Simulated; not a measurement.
# Simulated STM of Co monolayer on Al(111), started antiferromagnetic, part 3 of 3

Wanted: filled- and empty-state images of Co monolayer on Al(111), started antiferromagnetic.

Plane-wave DFT, PBE, built-in PAW (the session's first sound run).

So far. Step 2 (Relaxation): The work function of the upper face is 4.51 eV.

In doubt: warnings of the run leave room for a lower electronic state, so energies may not be the lowest and differences between runs may mislead.

## 3. Images and spectra (continued)

Level of this step: plane-wave DFT, PBE, built-in PAW; Tersoff-Hamann images.

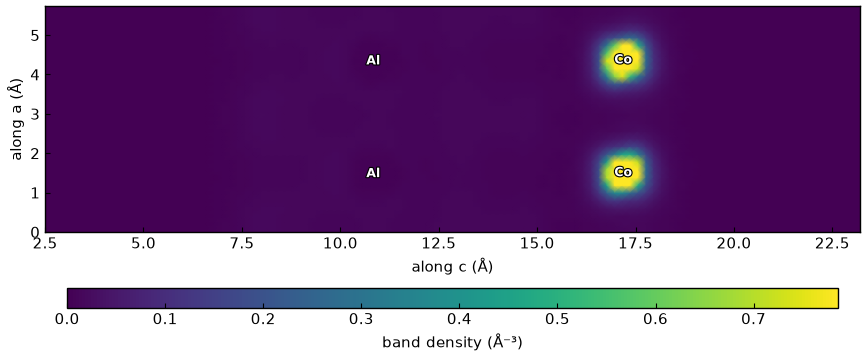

Band density in the ca plane at fractional y = 0.000, with atoms of Al and Co within 0.2 Å of it. The map starts off the cell's origin, so that atoms lie inside it. The far vacuum is left out of the map.

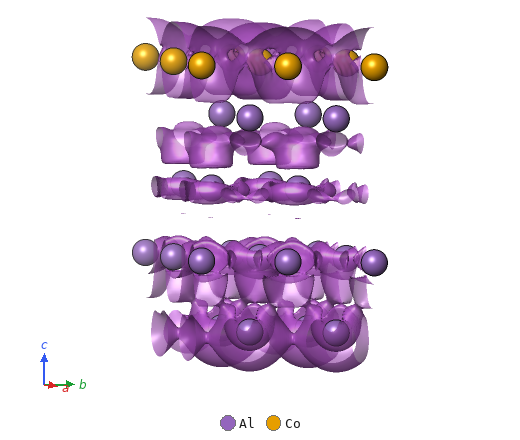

Surface of band density = 0.014 Å⁻³, which holds about 70 % of the integral of its size. 1×2×1 cells are drawn.

By hand: a state at energy E under a flat barrier decays with κ = 0.512 √(barrier in eV) Å⁻¹. For the window at +0.1 V the mean barrier is 4.51 − (+0.05) = 4.46 eV, so κ = 1.08 Å⁻¹ for states at the zone centre; the fit gives 1.16 Å⁻¹. It is larger, as for states with momentum along the surface, which decay faster.

Over the biases and setpoints the corrugation runs from 0.0029 to 0.098 Å.

## 4. The same run with other settings

A run with a changed input: it repeats the earlier run that gave the images with kpoints.mp_grid.grid from [12, 24, 1] to [3, 6, 1]; its output block differs too.

File input.yaml:

```yaml
crystal:
  lattice:
    - [5.7275649276, 0.0, 0.0]
    - [1.4318912319, 2.4801083646, 0.0]
    - [0.0, 0.0, 26.3530743609]
  atoms:
    - { symbol: Al, position: [0.33333333, 0.66666667, 0.3225430128] }
    - { symbol: Al, position: [0.83333333, 0.66666667, 0.3225430128] }
    - { symbol: Al, position: [0.0, 0.0, 0.4112715064] }
    - { symbol: Al, position: [0.5, 0.0, 0.4112715064] }
    - { symbol: Al, position: [0.1680356217, 0.3333245826, 0.4982678525] }
    - { symbol: Al, position: [0.6680355502, 0.3333246564, 0.4982678865] }
    - { symbol: Al, position: [0.3373317434, 0.6651989272, 0.5870058354] }
    - { symbol: Al, position: [0.8373319308, 0.6651987346, 0.5870057366] }
    - { symbol: Co, position: [0.0034820277, -0.0010936956, 0.6527483585], spin: 3.0 }
    - { symbol: Co, position: [0.5034824101, -0.0010940805, 0.6527485158], spin: -3.0 }
magnetization:
  spin_polarized: true
kpoints:
  mp_grid: { grid: [3, 6, 1] }
hamiltonian:
  xc: pbe
scf:
  occupations: { method: fermi_dirac, width: 0.05 }
  convergence: { dr2_threshold: 1.0e-09 }
  n_extra_bands: 22
efield:
  axis: 3
  dipole_correction: true
  ramp_position: 0.97
  ramp_width: 0.06
output:
  band_densities: [{ e_range: [-0.5, 0] }, { e_range: [0, 0.5] }]
  write_potential: true
  write_density: true
  volumetric_format: npy
```

The run is started by

```sh
$ dft run input.yaml --threads 2 --pin off --max-ram 3072MiB --backend cpu --events-out ev --progress --plain --runs-dir out
```

Numbers of over 12 decimals in the logs are rounded to 6 here.

The log of the run:

```text
[...]
Crystal: 10 atoms, lattice volume = 374.345 Å³
Basis set: ecut = 420 eV, 7333 PW (Γ)
Bands: 51, of which v1, the nominal top of the filled ones, is band 29 counted from 1 (28 counted from 0)
Symmetry: 1 space group operations
k-points: 10 of 18 (time reversal used)
[...]
Starting moments: Σ|m| = 6 μB on 2 of 10 sites
[...]
SCF iter   1: F=—  HF=-14550.054825 eV  |F-HF|=—  |Δ(HF+E_count)|=         —  Δρ=4.71e-2 (↑4.71e-2 ↓4.71e-2)  dr2=2.07e1  dr2_m=7.07e0  M=-0.004 μB ∫|m|=3.313 μB  β_m=0.30  ethr=3.10e-3  p=-0.000 e·Å  D=-8.28e-8 V/Å  ΔV_dip=0.00 eV  dr2_dipole=5.03e0  V_vac-E_F(+/−)=6.84/6.84 eV  ⟨swp⟩=8.8  Hψ=5684  notcnv=0  defer=120
[...]
SCF iter  18: F=-14549.807184 eV  HF=-14549.807184 eV  |F-HF|=1.06e-10  |Δ(HF+E_count)|=  4.73e-11  Δρ=1.12e-7 (↑1.12e-7 ↓8.35e-8)  dr2=1.17e-10  dr2_m=3.66e-12  M=-0.000 μB ∫|m|=2.539 μB  ethr=1.72e-12  p=-0.042 e·Å  D=-2.04e-2 V/Å  ΔV_dip=0.54 eV  dr2_dipole=1.04e-11  V_vac-E_F(+/−)=4.48/3.94 eV  ⟨swp⟩=17.6  Hψ=5861  notcnv=0
SCF 1 converged in 18 iterations: F = -14549.807184 eV  dr2 = 1.17e-10
[...]
SCF iter   1: F=—  HF=-14549.807184 eV  |F-HF|=—  |Δ(HF+E_count)|=         —  Δρ=1.10e-7 (↑1.10e-7 ↓8.01e-8)  dr2=1.10e-10  dr2_m=3.87e-12  M=-0.000 μB ∫|m|=2.539 μB  ethr=1.00e-12  p=-0.042 e·Å  D=-2.04e-2 V/Å  ΔV_dip=0.54 eV  dr2_dipole=1.00e-11  V_vac-E_F(+/−)=4.48/3.94 eV  ⟨swp⟩=1.1  Hψ=3968  notcnv=0
efield: sawtooth ramp at fractional position 0.9700 (kept from the solve that this one continues, or follows in the run), width 0.0600; the density the first Hamiltonian is built on has a dipole p = -0.042 e·Å; the dipole correction subtracts the counter field D = -2.04e-2 V/Å, which shifts the + side's vacuum level by +0.54 eV against the − side's; the planar-averaged density in the ramp window peaks in size at 1.2e-6 e/Å³
[...]
SCF iter   2: F=—  HF=-14549.854444 eV  |F-HF|=—  |Δ(HF+E_count)|=   4.73e-2  Δρ=1.32e-2 (↑1.32e-2 ↓2.76e-3)  dr2=1.13e0  dr2_m=1.11e-1  M=-1.375 μB ∫|m|=1.749 μB  ethr=1.72e-6  p=-0.054 e·Å  D=-2.63e-2 V/Å  ΔV_dip=0.69 eV  dr2_dipole=1.32e-1  V_vac-E_F(+/−)=4.61/3.92 eV  ⟨swp⟩=1.8  Hψ=4978  notcnv=0
[...]
SCF iter   4: F=—  HF=-14549.923878 eV  |F-HF|=—  |Δ(HF+E_count)|=   1.78e-3  Δρ=2.88e-4 (↑2.88e-4 ↓1.02e-4)  dr2=2.36e-3  dr2_m=3.64e-5  M=-2.080 μB ∫|m|=2.807 μB  ethr=1.72e-6  p=-0.046 e·Å  D=-2.24e-2 V/Å  ΔV_dip=0.59 eV  dr2_dipole=8.21e-4  V_vac-E_F(+/−)=4.44/3.85 eV  ⟨swp⟩=1.0  Hψ=2522  notcnv=0
this SCF's setup event announced max_iter 4: a cap that the engine derives, which gives way to 182 iterations because this look along open shells stands lower than the state that it set out from. From here on the SCF can send more iterations than it announced.
SCF iter   5: F=—  HF=-14549.923826 eV  |F-HF|=—  |Δ(HF+E_count)|=   5.19e-5  Δρ=7.58e-5 (↑7.58e-5 ↓2.27e-5)  dr2=1.34e-4  dr2_m=2.91e-6  M=-2.080 μB ∫|m|=2.810 μB  ethr=1.72e-6  p=-0.046 e·Å  D=-2.24e-2 V/Å  ΔV_dip=0.59 eV  dr2_dipole=5.92e-5  V_vac-E_F(+/−)=4.43/3.84 eV  ⟨swp⟩=1.0  Hψ=2120  notcnv=0
[...]
SCF iter  13: F=-14549.923824 eV  HF=-14549.923824 eV  |F-HF|=3.89e-10  |Δ(HF+E_count)|=  1.64e-11  Δρ=7.89e-8 (↑7.89e-8 ↓3.78e-8)  dr2=2.87e-10  dr2_m=1.60e-12  M=-2.080 μB ∫|m|=2.810 μB  ethr=1.00e-12  p=-0.046 e·Å  D=-2.24e-2 V/Å  ΔV_dip=0.59 eV  dr2_dipole=1.37e-10  V_vac-E_F(+/−)=4.44/3.85 eV  ⟨swp⟩=1.0  Hψ=2120  notcnv=0
SCF 2 converged in 13 iterations: F = -14549.923824 eV  dr2 = 2.87e-10
[...]
SCF converged after 18 iterations
Magnetization: -0.0000 μB (29.0000 up, 29.0000 down)
Absolute magnetization: 2.5426 μB (∫|ρ↑−ρ↓|, with the PAW one-centre terms)
[...]
Per-site moments (μB) at R_I (Å): [(0.00715593, 1.181310), (-0.00715592, 1.181310), (-0.00225547, 1.164352), (0.00225548, 1.164352), (-0.00208509, 1.164352), (0.00208502, 1.164352), (0.00796794, 0.987418), (-0.00796779, 0.987417), (1.051736, 0.987417), (-1.051745, 0.987418)]
Free energy (F): -14549.807184 eV
[...]
Internal energy: -14549.762052 eV  (E = F + TS)
E sigma→0 (E₀):  -14549.784618 eV
Entropy (-TS):   -0.045132 eV (-4.513 meV/atom)
Fermi energy:    1.409562 eV
Dipole field:    D = -0.020429 V/Å  (p = -0.042263 e·Å, saw-weighted, corrected)
Work function:   Φ+ = 4.4830 eV   Φ− = 3.9446 eV
[...]
--- Band table (eV; the first three rows and the last of 20) ---
  k-point 0 ↑: bands = [... 25 lower, 0.4233, 0.8822, 0.9742, 1.1766, 1.4688, 1.6869, 1.8918, 2.0924, ... 18 higher]
  k-point 1 ↑: bands = [... 25 lower, 0.6193, 0.8626, 1.0496, 1.1392, 1.5442, 2.0601, 2.3385, 2.5729, ... 18 higher]
  k-point 2 ↑: bands = [... 25 lower, 0.7649, 0.8547, 0.9973, 1.2633, 1.4684, 1.9615, 2.1587, 2.3003, ... 18 higher]
  k-point 9 ↓: bands = [... 25 lower, 0.8776, 0.9702, 1.6375, 1.9343, 2.0952, 3.4448, 3.5082, 3.9795, ... 18 higher]
--- Band densities, each state counted as filled ---
  window                                       electrons  max residual (eV)  cut levels
  e_range: [-0.5, 0]                 1.888889 + 1.888889             3.1e-6           0
  e_range: [0, 0.5]                  1.166667 + 1.166667             7.7e-6           0
```

Elapsed: 2.3 min, on 2 threads of Arm Neoverse V2, shared host; peak memory 1.1 GiB.

```
                                                   quantity  this run  earlier run  difference
                             work function, upper face (eV)     4.483        4.506      -0.023
                             work function, lower face (eV)     3.945        3.986      -0.041
                              dipole along the normal (e·Å)  -0.04226     -0.04085     -0.0014
                             decay constant at -0.5 V (Å⁻¹)     1.122        1.152      -0.030
               corrugation at -0.5 V, setpoint from 3 Å (Å)   0.05741      0.03041       0.027
corrugation at -0.5 V, setpoint from 3 Å, polarised tip (Å)   0.09492      0.04551       0.049
                             decay constant at +0.5 V (Å⁻¹)     1.003        1.079      -0.076
               corrugation at +0.5 V, setpoint from 3 Å (Å)   0.03950      0.08147      -0.042
```

What moves beyond 0.01 in its unit (for the dipole 0.5 % and 5e-5 e·Å, for corrugations under 0.1 Å a tenth of their size): corrugation at -0.5 V, setpoint from 3 Å, polarised tip (+0.0494 Å), corrugation at -0.5 V, setpoint from 3 Å (+0.027 Å), decay constant at +0.5 V (-0.0763 Å⁻¹), dipole along the normal (-0.00141 e·Å) and corrugation at +0.5 V, setpoint from 3 Å (-0.042 Å), among others.

The change shows in the results, which are not taken further.

## 5. What came out

```
work function                                                       : 4.51 eV
filled states, sample bias -0.1 V, setpoint the mean density at 3 Å : corrugation 0.064 Å, highest over Co
filled states, sample bias -0.1 V, setpoint the mean density at 5 Å : corrugation 0.0037 Å, too flat to name a site
filled states, sample bias -0.5 V, setpoint the mean density at 3 Å : corrugation 0.030 Å, highest over Co
filled states, sample bias -0.5 V, setpoint the mean density at 5 Å : corrugation 0.0037 Å, too flat to name a site
filled states, sample bias -1 V, setpoint the mean density at 3 Å   : corrugation 0.017 Å, highest over Al
filled states, sample bias -1 V, setpoint the mean density at 5 Å   : corrugation 0.0054 Å, too flat to name a site
empty states, sample bias +0.1 V, setpoint the mean density at 3 Å  : corrugation 0.098 Å, highest over Co
empty states, sample bias +0.1 V, setpoint the mean density at 5 Å  : corrugation 0.0083 Å, too flat to name a site
empty states, sample bias +0.5 V, setpoint the mean density at 3 Å  : corrugation 0.081 Å, highest over Co
empty states, sample bias +0.5 V, setpoint the mean density at 5 Å  : corrugation 0.0053 Å, too flat to name a site
empty states, sample bias +1 V, setpoint the mean density at 3 Å    : corrugation 0.057 Å, highest over Co
empty states, sample bias +1 V, setpoint the mean density at 5 Å    : corrugation 0.0029 Å, too flat to name a site
```

What this shows: The bright spots lie over Co or, by bias and height, over Al in the filled states and over Co in the empty states, with corrugations from 0.0029 to 0.098 Å. Between 3 and 5 Å the density falls as exp(−2κz) with κ from 1.01 to 1.18 Å⁻¹, so the current drops by a factor of 7.5 to 11 per ångström. A spin-polarised tip changes the corrugation; over all biases run the largest change is from 0.064 to 0.10 Å. Atoms of opposite moment, alike to a plain tip, then look different. Windows of 0.1 eV or less hold few states of the mesh, so their images are sensitive to sampling. The Tersoff-Hamann model takes an s-wave tip and leaves out forces between tip and sample. The in-plane cell was held at the value typed in, not relaxed. The program found another magnetic order that lies lower in at least one run, so the order shown is not the ground state. The program flags that a lower electronic or magnetic state may exist in some of these runs, so differences between them are in doubt.

[Logs are printed without paths, hosts, clocks, repeated set-up lines and the standing remarks that a program may print on its own settings, such as how far it seeks lower states.]

[Hosts, paths, dates, database ids (printed as entryN), source tags and the programs' standing remarks are cut or masked in the printed files.]
